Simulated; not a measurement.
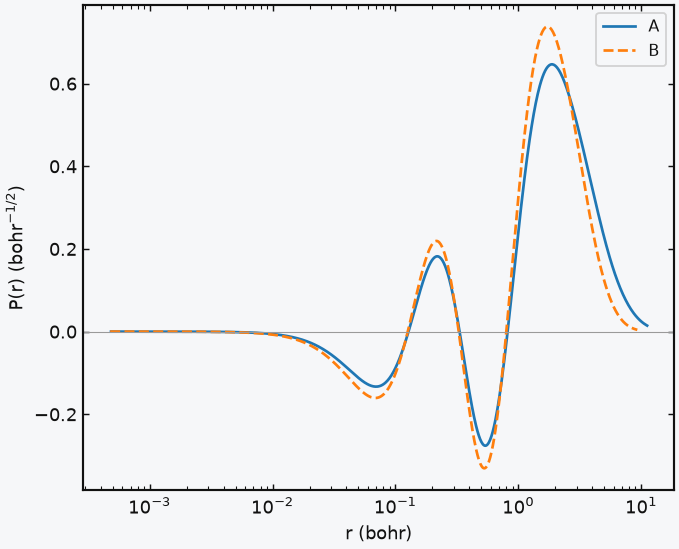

Two nuclei with the same 104 electrons, [Rn] 5f14 6d2 7s2 (6d3/2: 2), were computed: Db⁺; Rf. All numbers are computed, not measured: Dirac Kohn-Sham, PBEsol, spin-unpolarised, spherical densities, finite nucleus (the in-house radial solver).

The plot shows P(r) = r R(r) of the 6d3/2 orbital in both runs (large components where relativistic).

Question: Assign A and B.

Answer: A is Rf (⟨r⟩ = 2.70 bohr, eigenvalue −2.44 eV); B is Db⁺ (⟨r⟩ = 2.21 bohr, eigenvalue −11.3 eV). The larger nuclear charge pulls the orbital in.

Of two timed runs behind this, the shorter took 0.31 s of wall time and the longer 0.33 s, on one thread (processor not recorded).
